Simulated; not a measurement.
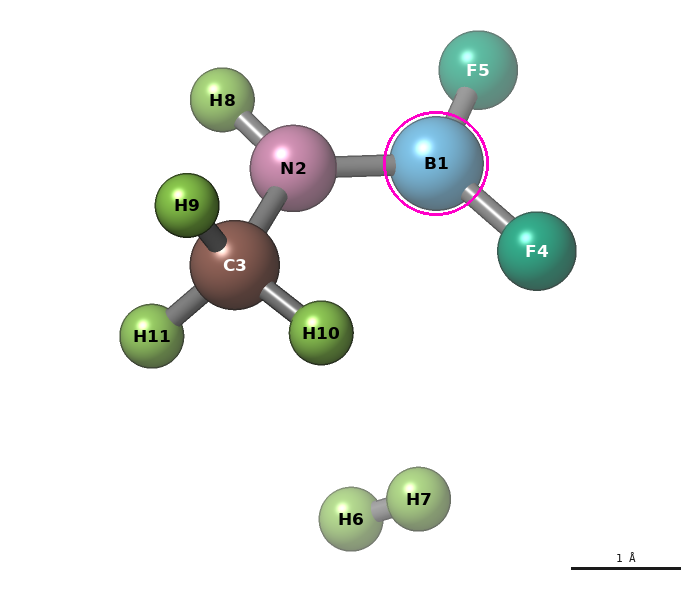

Orthographic view. Distant atoms are faded towards the background colour. The computed structure is the end point of a PBE0-D4/def2-TZVP optimisation. No frequency run is at hand to confirm it as a minimum.

Q: Name the neighbours of the circled atom.

A: The circled atom is B1; it is bonded to N2, F4, F5.

Q: What is the shortest path along bonds from the circled atom to H10?

A: B1–N2–C3–H10, 3 bonds; through space the two are 2.62 Å apart.

Q: Of B1 and F5, which is nearer the viewer?

A: B1; the bond to F5 points away from the viewer, so it looks shorter than its 1.33 Å.

The PBE0-D4/def2-TZVP run behind this (11 atoms in its input) took 2.1 min of wall time on 4 threads of Arm Neoverse V1. The host was shared, and the program was a development build.
